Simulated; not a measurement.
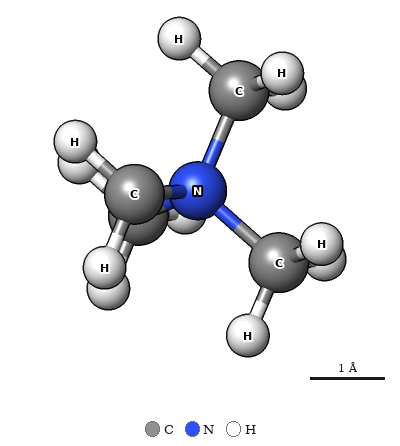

Fig. 1: The structure as given in the input (ball-and-stick view, seen at a tilt).

# Run report: C$_{4}$H$_{11}$N (charge +1), geometry relaxation

The run: geometry relaxation of C$_{4}$H$_{11}$N, charge +1, multiplicity 2. Method and program: wB97X-V/def2-SVP, UKS.

Figures and captions count atoms from 1; the log counts them from 0 in places.

**What the program printed**
```
The last accepted step is kept in runs//last_step.txt (removed where the run ends without a failure and the disk answers)
Functional definition: wB97X-V
  name "wB97X-V"
  parameter omega = 0.3/bohr
  parameter cx = 0.167
  parameter cx1 = 0.603
  parameter cx2 = 1.194
  parameter css0 = 0.556
  parameter css1 = -0.257
  parameter cos0 = 1.219
  parameter cos1 = -1.850
  parameter b = 6.0
  parameter c = 0.01
  exchange = spin_sum(e_x_unif_sr(omega)*poly(b97_u_x, 1 - cx, cx1, cx2)) + cx*exact_x_sr(omega) + exact_x_lr(omega)
  correlation = spin_sum(e_c_pw_same_spin*poly(b97_u_same, css0, css1))
      + integral(e_c_pw_opposite_spin*poly(b97_u_opposite, cos0, cos1)) + vv10(b, c)
1441 factors; integrals over basis functions are off by at most 3.3e-4 eV
445 factors; integrals over basis functions are off by at most 3.4e-7 eV
mean field evaluation 1: about -5798.2943 eV, gradient 3.0e1 eV
mean field evaluation 2: about -5801.0347 eV, gradient 1.9e1 eV
mean field evaluation 4: about -5802.7526 eV, gradient 1.4e0 eV
mean field evaluation 8: about -5802.8020 eV, gradient 2.8e-2 eV
mean field evaluation 16: about -5802.8020 eV, gradient 2.6e-5 eV
mean field -5802.80200573 eV, -213.2490404301 hartree, gradient 2.6e-5 eV, S^2 0.752268; 0 other end points of the search recorded, 0 dependent functions left out
the calculation of the forces begins
reference -5802.80200413 eV, -213.2490403712 hartree; 21, 20 occupied and 104, 105 virtual orbitals, 1441 factors
relax step   1: F+E_penalty+E_count = -5802.80200573 eV  Δ(F+E_penalty+E_count) = +0.000e0 eV  max|allowed force component| = 1.664e0 eV/Å  Δτ_max = 0.0000 Å  (28 SCF iters, accepted)
these checks for a lower state are left out or cut short: starts, cluster_reference, orbital_swaps, neighbouring_geometries, increment
1441 factors; integrals over basis functions are off by at most 3.5e-4 eV
445 factors; integrals over basis functions are off by at most 3.4e-7 eV
mean field -5803.02647822 eV, -213.2572896421 hartree, gradient 1.2e-5 eV, S^2 0.752991; 0 other end points of the search recorded, 0 dependent functions left out
the calculation of the forces begins
reference -5803.02647658 eV, -213.2572895816 hartree; 21, 20 occupied and 104, 105 virtual orbitals, 1441 factors
relax step   2: F+E_penalty+E_count = -5803.02647822 eV  Δ(F+E_penalty+E_count) = -2.245e-1 eV  max|allowed force component| = 7.950e-1 eV/Å  Δτ_max = 0.1562 Å  (31 SCF iters, accepted)
these checks for a lower state are left out or cut short: starts, cluster_reference, orbital_swaps, neighbouring_geometries, increment
1441 factors; integrals over basis functions are off by at most 3.5e-4 eV
445 factors; integrals over basis functions are off by at most 3.4e-7 eV
mean field -5803.08113788 eV, -213.2592983476 hartree, gradient 1.8e-5 eV, S^2 0.753254; 0 other end points of the search recorded, 0 dependent functions left out
the calculation of the forces begins
reference -5803.08113623 eV, -213.2592982868 hartree; 21, 20 occupied and 104, 105 virtual orbitals, 1441 factors
relax step   3: F+E_penalty+E_count = -5803.08113788 eV  Δ(F+E_penalty+E_count) = -5.466e-2 eV  max|allowed force component| = 4.013e-1 eV/Å  Δτ_max = 0.0800 Å  (30 SCF iters, accepted)
these checks for a lower state are left out or cut short: starts, cluster_reference, orbital_swaps, neighbouring_geometries, increment
1441 factors; integrals over basis functions are off by at most 3.5e-4 eV
445 factors; integrals over basis functions are off by at most 3.4e-7 eV
mean field evaluation 32: about -5803.0335 eV, gradient 1.7e0 eV
mean field -5803.09428682 eV, -213.2597815622 hartree, gradient 7.6e-5 eV, S^2 0.753350; 0 other end points of the search recorded, 0 dependent functions left out
the calculation of the forces begins
reference -5803.09428517 eV, -213.2597815014 hartree; 21, 20 occupied and 104, 105 virtual orbitals, 1441 factors
relax step   4: F+E_penalty+E_count = -5803.09428682 eV  Δ(F+E_penalty+E_count) = -1.315e-2 eV  max|allowed force component| = 1.517e-1 eV/Å  Δτ_max = 0.0414 Å  (29 SCF iters, accepted)
these checks for a lower state are left out or cut short: starts, cluster_reference, orbital_swaps, neighbouring_geometries, increment
1441 factors; integrals over basis functions are off by at most 3.5e-4 eV
445 factors; integrals over basis functions are off by at most 3.4e-7 eV
mean field -5803.09607140 eV, -213.2598471441 hartree, gradient 6.8e-5 eV, S^2 0.753361; 0 other end points of the search recorded, 0 dependent functions left out
the calculation of the forces begins
reference -5803.09606974 eV, -213.2598470833 hartree; 21, 20 occupied and 104, 105 virtual orbitals, 1441 factors
relax step   5: F+E_penalty+E_count = -5803.09607140 eV  Δ(F+E_penalty+E_count) = -1.785e-3 eV  max|allowed force component| = 2.426e-2 eV/Å  Δτ_max = 0.0132 Å  (29 SCF iters, accepted)
these checks for a lower state are left out or cut short: starts, cluster_reference, orbital_swaps, neighbouring_geometries, increment
1441 factors; integrals over basis functions are off by at most 3.5e-4 eV
445 factors; integrals over basis functions are off by at most 3.4e-7 eV
mean field -5803.09614728 eV, -213.2598499325 hartree, gradient 2.2e-5 eV, S^2 0.753377; 0 other end points of the search recorded, 0 dependent functions left out
the calculation of the forces begins
reference -5803.09614562 eV, -213.2598498717 hartree; 21, 20 occupied and 104, 105 virtual orbitals, 1441 factors
relax step   6: F+E_penalty+E_count = -5803.09614728 eV  Δ(F+E_penalty+E_count) = -7.588e-5 eV  max|allowed force component| = 6.509e-3 eV/Å  Δτ_max = 0.0062 Å  (25 SCF iters, accepted)
1441 factors; integrals over basis functions are off by at most 3.5e-4 eV
445 factors; integrals over basis functions are off by at most 3.4e-7 eV
mean field evaluation 64: about -5803.0961 eV, gradient 4.6e-5 eV
```

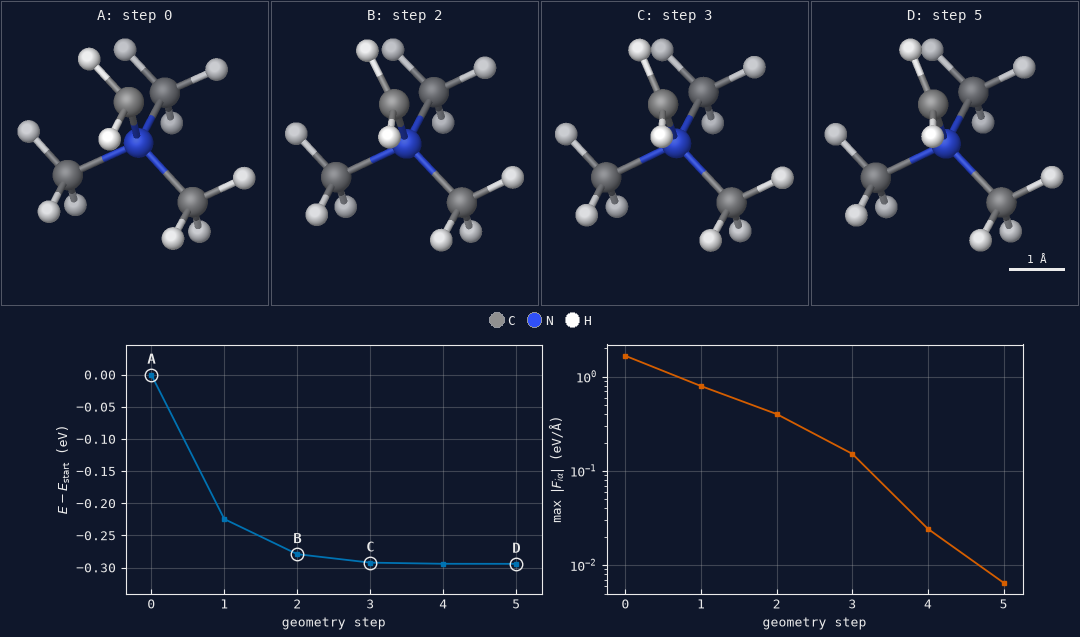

Fig. 2: Frames of the relaxation (ball-and-stick view, seen at a tilt) above the curves, on which the letters mark them (the first geometry is step 0 here and step 1 in the log).

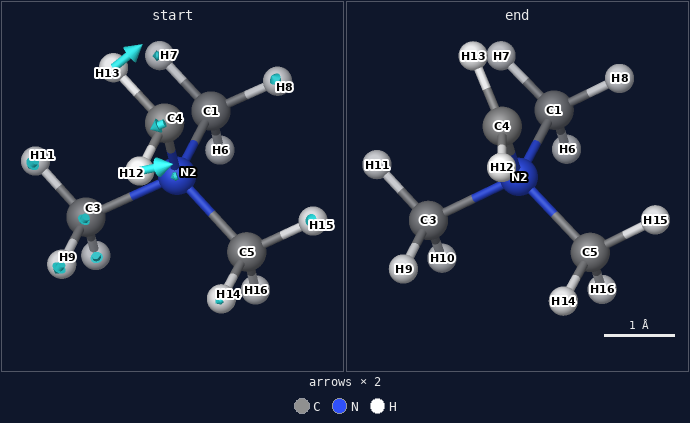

Fig. 3: Before (left) and after (right) the relaxation, at one scale (ball-and-stick view, seen at a tilt). The teal arrows give the displacements, magnified 2 times. Over 5 geometry steps the energy falls by 0.294 eV. Largest force component: 1.7 eV/Å at the start, 0.0065 eV/Å at the end. The largest moves after the best rigid fit, 0.27 Å, are those of H12 and H13. By element the largest moves are H 0.27 Å, C 0.12 Å, N 0.05 Å. Among the contacts that change: N2–C4 1.490 → 1.461 Å, N2–C3 1.490 → 1.510 Å, C1–N2 1.490 → 1.504 Å, C1–H6 1.089 → 1.099 Å. Among the angles that change: H12–C4–H13 110.0° → 123.7°, N2–C4–H12 109.0° → 117.0°. (Atoms are counted from 1 in the order of the input.)

```
mean field -5803.09614728 eV, -213.2598499325 hartree, gradient 2.2e-5 eV, S^2 0.753377; 1 other end points of the search recorded, 0 dependent functions left out
the calculation of the forces begins
reference -5803.09614562 eV, -213.2598498717 hartree; 21, 20 occupied and 104, 105 virtual orbitals, 1441 factors
Total energy: -5803.09614562 eV, -213.2598498717 hartree
Atom 0 at    -0.209767     0.535625    -1.367109 Å, force    -0.000434    -0.000088     0.001243 eV/Å
Atom 1 at     0.046050     0.003852     0.016206 Å, force    -0.006509    -0.004674    -0.002426 eV/Å
Atom 2 at     1.397275     0.478921     0.494553 Å, force     0.004145    -0.001040     0.001469 eV/Å
Atom 3 at     0.028972    -1.456680    -0.009163 Å, force     0.002322     0.006242     0.000933 eV/Å
Atom 4 at    -1.019771     0.504860     0.951501 Å, force     0.000394    -0.000095    -0.001254 eV/Å
Atom 5 at    -0.197940     1.633538    -1.329567 Å, force    -0.000287    -0.000719     0.000377 eV/Å
Atom 6 at     0.581050     0.173251    -2.038087 Å, force     0.000454    -0.000069     0.000262 eV/Å
Atom 7 at    -1.190032     0.174986    -1.706918 Å, force    -0.000412    -0.000294    -0.000471 eV/Å
Atom 8 at     1.572412     0.084986     1.504857 Å, force     0.000831     0.000401     0.000637 eV/Å
Atom 9 at     1.395928     1.578507     0.508771 Å, force     0.000004    -0.000687    -0.000022 eV/Å
Atom 10 at     2.166573     0.107711    -0.196067 Å, force     0.001027     0.000386     0.000032 eV/Å
Atom 11 at    -0.165260    -1.967494     0.936915 Å, force     0.000053     0.000905    -0.002424 eV/Å
Atom 12 at     0.470970    -1.943302    -0.881834 Å, force    -0.001513     0.000802     0.001920 eV/Å
Atom 13 at    -0.815618     0.120356     1.960162 Å, force     0.000493    -0.000082     0.000059 eV/Å
Atom 14 at    -1.995389     0.144243     0.598545 Å, force    -0.000610    -0.000280     0.000125 eV/Å
Atom 15 at    -0.996343     1.603221     0.955316 Å, force     0.000041    -0.000709    -0.000461 eV/Å
Dipole moment:     0.044916     0.034496     0.016167 e Å
```

**Trajectory as extended XYZ (Å, eV, eV/Å), 6 frames, from step=1 to step=6**
```
16
Properties=species:S:1:pos:R:3:forces:R:3 step=1 energy=-5802.80201
C    -0.2341    0.5539   -1.3629   -0.0281  -0.0097  -0.0608
N     0.0000    0.0000    0.0000   -0.6530  -0.3817  -0.2334
C     1.3504    0.4096    0.4773    0.1079  -0.2195   0.0346
C    -0.0800   -1.4867   -0.0477    1.6641   0.9948   0.5959
C    -1.0364    0.5233    0.9334   -0.0597  -0.0105   0.0298
H    -0.1729    1.6399   -1.3185    0.0226   0.3626   0.0182
H     0.5268    0.1657   -2.0378    0.2467  -0.1213  -0.2342
H    -1.2227    0.2505   -1.7029   -0.3152  -0.1137  -0.1157
H     1.5129   -0.0001    1.4727    0.0770  -0.1116   0.3458
H     1.3993    1.4966    0.5097   -0.0213   0.3839  -0.0020
H     2.1006    0.0238   -0.2108    0.2765  -0.1037  -0.2254
H     0.0913   -1.8823    0.9519   -0.7466  -0.4026   0.4055
H     0.6809   -1.8600   -0.7310   -0.3274  -0.3866  -0.7921
H    -0.8571    0.1142    1.9261    0.0485  -0.1287   0.3340
H    -2.0190    0.2187    0.5774   -0.3177  -0.1141  -0.1083
H    -0.9710    1.6096    0.9612    0.0257   0.3624   0.0082
16
Properties=species:S:1:pos:R:3:forces:R:3 step=2 energy=-5803.02648
C    -0.2257    0.5558   -1.3682   -0.0355  -0.0005  -0.1157
N     0.0198    0.0174    0.0072   -0.0625  -0.7800  -0.0323
C     1.3742    0.4419    0.4860    0.1615   0.1547   0.0585
C    -0.0129   -1.4655   -0.0239    0.7950  -0.4292   0.2719
C    -1.0331    0.5250    0.9428   -0.0997  -0.0029   0.0684
H    -0.1916    1.6513   -1.3319    0.0136   0.0740   0.0284
H     0.5511    0.1787   -2.0436    0.0642  -0.0262  -0.0389
H    -1.2124    0.2210   -1.7099   -0.0615  -0.0374  -0.0050
H     1.5447    0.0404    1.4919   -0.0112  -0.0383   0.0673
H     1.4031    1.5381    0.5115    0.0233   0.1106   0.0095
H     2.1371    0.0642   -0.2049    0.0335  -0.0367  -0.0605
H    -0.0318   -1.9762    0.9713   -0.2434   0.5071  -0.6174
H     0.5974   -1.9524   -0.8254   -0.5802   0.4948   0.3432
H    -0.8419    0.1268    1.9462    0.0263  -0.0278   0.0699
H    -2.0150    0.1893    0.5885   -0.0512  -0.0370  -0.0354
H    -0.9938    1.6208    0.9606    0.0278   0.0747  -0.0119
16
Properties=species:S:1:pos:R:3:forces:R:3 step=3 energy=-5803.08114
C    -0.2171    0.5441   -1.3681   -0.0206   0.0437  -0.0658
N     0.0358    0.0127    0.0127   -0.0328  -0.4013  -0.0168
C     1.3889    0.4639    0.4915    0.1068   0.1003   0.0387
C     0.0091   -1.4566   -0.0161    0.2912  -0.3465   0.0970
C    -1.0262    0.5133    0.9478   -0.0573   0.0422   0.0397
H    -0.1966    1.6420   -1.3315    0.0048  -0.0012   0.0014
H     0.5675    0.1748   -2.0422    0.0117  -0.0010   0.0061
H    -1.2012    0.1931   -1.7075    0.0022  -0.0067   0.0108
H     1.5622    0.0662    1.5006   -0.0121  -0.0139   0.0005
H     1.4053    1.5633    0.5125   -0.0104   0.0097  -0.0036
H     2.1560    0.0898   -0.2000   -0.0089  -0.0139  -0.0082
H    -0.1099   -1.9751    0.9543   -0.0419   0.3025  -0.3577
H     0.5257   -1.9510   -0.8608   -0.2586   0.2945   0.2608
H    -0.8284    0.1227    1.9551    0.0129  -0.0011   0.0026
H    -2.0045    0.1616    0.5929    0.0083  -0.0063  -0.0074
H    -0.9973    1.6117    0.9571    0.0048  -0.0011   0.0020
16
Properties=species:S:1:pos:R:3:forces:R:3 step=4 energy=-5803.09429
C    -0.2106    0.5378   -1.3672   -0.0470  -0.0671  -0.0207
N     0.0377   -0.0046    0.0132    0.1126   0.1517   0.0412
C     1.3901    0.4746    0.4920   -0.0039  -0.0559  -0.0021
C     0.0298   -1.4633   -0.0090   -0.0280  -0.0122  -0.0096
C    -1.0205    0.5070    0.9511   -0.0492  -0.0674  -0.0146
H    -0.1936    1.6345   -1.3181   -0.0001   0.0165  -0.0143
H     0.5813    0.1774   -2.0378    0.0053   0.0013   0.0002
H    -1.1910    0.1859   -1.7175    0.0112  -0.0028   0.0225
H     1.5662    0.0816    1.5025   -0.0002   0.0016   0.0017
H     1.3850    1.5734    0.5051    0.0053   0.0244   0.0021
H     2.1602    0.1046   -0.1983    0.0008   0.0016  -0.0014
H    -0.1491   -1.9702    0.9428   -0.0065  -0.0031  -0.0213
H     0.4876   -1.9459   -0.8763   -0.0183  -0.0036   0.0124
H    -0.8151    0.1247    1.9603    0.0043   0.0012   0.0031
H    -2.0028    0.1546    0.6066    0.0228  -0.0023  -0.0108
H    -0.9860    1.6045    0.9488   -0.0092   0.0162   0.0116
16
Properties=species:S:1:pos:R:3:forces:R:3 step=5 energy=-5803.09607
C    -0.2111    0.5360   -1.3674    0.0037  -0.0010   0.0003
N     0.0447    0.0040    0.0157    0.0110  -0.0026   0.0038
C     1.3976    0.4772    0.4947   -0.0243   0.0005  -0.0085
C     0.0283   -1.4561   -0.0094    0.0031  -0.0001   0.0011
C    -1.0210    0.5052    0.9509    0.0031  -0.0010   0.0021
H    -0.1977    1.6338   -1.3290   -0.0001   0.0038  -0.0041
H     0.5789    0.1726   -2.0388    0.0018   0.0022   0.0003
H    -1.1920    0.1770   -1.7077    0.0035  -0.0009   0.0069
H     1.5723    0.0825    1.5047   -0.0021   0.0004   0.0007
H     1.3970    1.5766    0.5093    0.0034   0.0046   0.0012
H     2.1664    0.1054   -0.1962   -0.0012   0.0004  -0.0019
H    -0.1598   -1.9656    0.9384   -0.0051  -0.0059   0.0021
H     0.4764   -1.9415   -0.8794   -0.0027  -0.0058  -0.0050
H    -0.8176    0.1199    1.9594    0.0015   0.0022   0.0009
H    -1.9974    0.1461    0.5981    0.0071  -0.0007  -0.0033
H    -0.9960    1.6034    0.9549   -0.0027   0.0037   0.0033
16
Properties=species:S:1:pos:R:3:forces:R:3 step=6 energy=-5803.09615
C    -0.2098    0.5356   -1.3671   -0.0004  -0.0001   0.0012
N     0.0461    0.0039    0.0162   -0.0065  -0.0047  -0.0024
C     1.3973    0.4789    0.4946    0.0041  -0.0010   0.0015
C     0.0290   -1.4567   -0.0092    0.0023   0.0062   0.0009
C    -1.0198    0.5049    0.9515    0.0004  -0.0001  -0.0013
H    -0.1979    1.6335   -1.3296   -0.0003  -0.0007   0.0004
H     0.5810    0.1733   -2.0381    0.0005  -0.0001   0.0003
H    -1.1900    0.1750   -1.7069   -0.0004  -0.0003  -0.0005
H     1.5724    0.0850    1.5049    0.0008   0.0004   0.0006
H     1.3959    1.5785    0.5088    0.0000  -0.0007   0.0000
H     2.1666    0.1077   -0.1961    0.0010   0.0004   0.0000
H    -0.1653   -1.9675    0.9369    0.0001   0.0009  -0.0024
H     0.4710   -1.9433   -0.8818   -0.0015   0.0008   0.0019
H    -0.8156    0.1204    1.9602    0.0005  -0.0001   0.0001
H    -1.9954    0.1442    0.5985   -0.0006  -0.0003   0.0001
H    -0.9963    1.6032    0.9553    0.0000  -0.0007  -0.0005
```

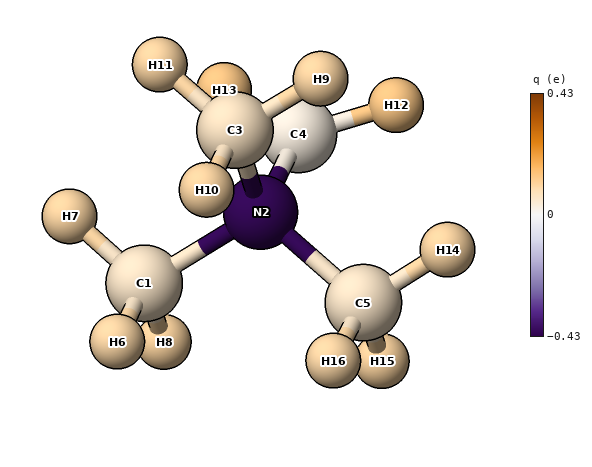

Fig. 4: Mulliken charges, as the colour of each atom (ball-and-stick view, seen at a tilt; atoms are numbered from 1 in the order of the input; Mulliken charges depend strongly on the basis). By element: C +0.03 to +0.07, N −0.41 and H +0.10 to +0.13 e.

This output came from the following input.

**The input**
```yaml
crystal:
  periodic: [false, false, false]
  atoms:
    - {symbol: C, position_ang: [-0.234050, 0.553880, -1.362890]}
    - {symbol: "N", position_ang: [-0.000000, -0.000000, 0.000000]}
    - {symbol: C, position_ang: [1.350380, 0.409550, 0.477270]}
    - {symbol: C, position_ang: [-0.079970, -1.486730, -0.047740]}
    - {symbol: C, position_ang: [-1.036350, 0.523300, 0.933360]}
    - {symbol: H, position_ang: [-0.172930, 1.639870, -1.318530]}
    - {symbol: H, position_ang: [0.526810, 0.165700, -2.037800]}
    - {symbol: H, position_ang: [-1.222700, 0.250490, -1.702900]}
    - {symbol: H, position_ang: [1.512860, -0.000060, 1.472720]}
    - {symbol: H, position_ang: [1.399290, 1.496580, 0.509740]}
    - {symbol: H, position_ang: [2.100630, 0.023780, -0.210770]}
    - {symbol: H, position_ang: [0.091340, -1.882340, 0.951870]}
    - {symbol: H, position_ang: [0.680870, -1.860010, -0.731020]}
    - {symbol: H, position_ang: [-0.857060, 0.114230, 1.926140]}
    - {symbol: H, position_ang: [-2.019010, 0.218740, 0.577400]}
    - {symbol: H, position_ang: [-0.971000, 1.609600, 0.961230]}
basis:
  gaussian:
    orbitals: def2-SVP
total_charge: 1
magnetization:
  spin_polarized: true
  initial_magnetization: 1
hamiltonian:
  xc: {name: wB97X-V}
relax: {}
```

Run as:
```bash
dft run in.yaml --threads 8 --pin off --max-ram 17400MiB --events-out events.jsonl --progress --plain --runs-dir runs
```

**Summary**

```csv
quantity,value
outcome,converged
total energy,−213.259850 hartree
basis functions,125
largest force,0.008 eV/Å
⟨S²⟩,0.753
SCF solution under orbital rotations,stable
hardware,"8 threads of Arm Neoverse V2, 24 GiB of memory available, shared host"
wall time,27 s (CPU time 3.3 min)
peak memory,0.68 GiB
```
